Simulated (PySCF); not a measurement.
**C4H11F3OSi2: density, localisation and related maps**

Input file:

```
{"job": {"kind": "nmr", "xc": "PBE0", "basis": "pcSseg-1"}, "charge": 0, "multiplicity": 1}
C      2.667514    -0.827753     0.960592
O      1.866351     0.277240     0.645728
Si     0.773383     0.450621    -0.528587
C     -0.687855    -0.757628    -0.453357
C     -1.675846    -0.558510    -1.609377
Si    -1.615683    -0.721817     1.231380
C      0.185824     2.251045    -0.118651
F     -0.926049     2.590802    -0.810938
F     -0.120561     2.453767     1.176809
F      1.103849     3.184298    -0.436489
H      3.340918    -1.059644     0.133590
H      2.050828    -1.703184     1.171406
H      3.251742    -0.571702     1.844012
H      1.385983     0.535325    -1.859222
H     -0.264642    -1.763946    -0.557584
H     -2.485232    -1.283206    -1.549351
H     -1.183507    -0.679130    -2.572570
H     -2.110300     0.436874    -1.577800
H     -0.660358    -0.942360     2.318730
H     -2.573570    -1.834279     1.207895
H     -2.331709     0.540128     1.383311
```

Launched as:

```sh
OMP_NUM_THREADS=1 python probes_run.py task.json out
```

Geometry: GFN2-xTB.

Computed with PBE0/pcSseg-1, SCF density, gas phase, non-relativistic (PySCF 2.14.0).

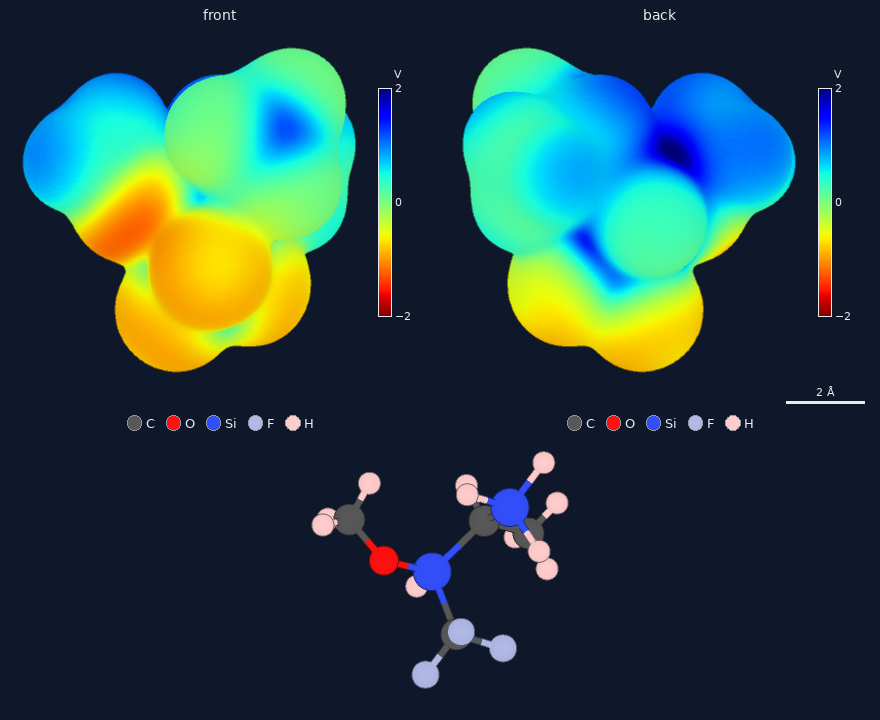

Figure 1. The molecular electrostatic potential painted on the density surface at 0.002 e/bohr³, seen from the front and from behind; red is negative and blue positive. The bare structure is drawn below in the same view.

Question: Which sites attract a positive test charge, and which a negative one?

Answer: A positive charge is drawn to the negative regions and a negative charge to the positive ones. The most negative region (about −1.2 V) lies over O2, the most positive (about +1.9 V) over Si3. O2 is a likely acceptor of a hydrogen bond.

Question: How polar is the molecule by this calculation?

Answer: Its dipole moment is 4.09 D.

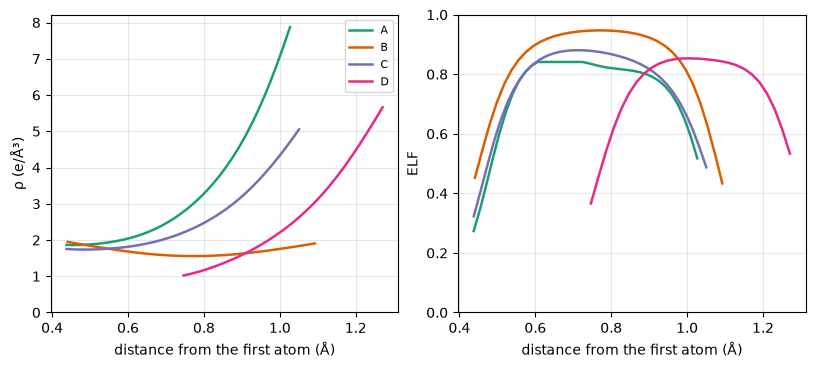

Figure 2. Total electron density and ELF along straight lines between neighbouring atoms. The curves leave out the atomic cores.

Question: Which curve belongs to which contact (C–C, C–F, C–O and Si–O)? The first atom named is at distance zero.

Answer: Curve A: C–F (1.35 Å): ρ is about 2.3 e/Å³ halfway, with its minimum of 1.9 e/Å³ about 0.5 Å from C; the ELF peaks at about 0.85 between the atoms; a shared but strongly polarised pair. Curve B: C–C (1.53 Å): ρ at the midpoint is about 1.6 e/Å³; the ELF peaks at about 0.95 between the atoms, as expected for localised, covalent bonding. Curve C: C–O (1.40 Å): ρ is about 2 e/Å³ halfway, with its minimum of 1.7 e/Å³ about 0.5 Å from C; the ELF peaks at about 0.90 between the atoms (a polar covalent bond). Curve D: Si–O (1.61 Å): ρ at the midpoint is about 1.2 e/Å³; the ELF peaks at about 0.85 between the atoms, as expected for a polar covalent bond.

Run time: the PBE0/pcSseg-1 NMR shielding run behind this (21 atoms in its input) took 89 s of wall time on one thread of AMD EPYC 7R13, with a peak memory of 1.1 GiB. The host was shared with other jobs.
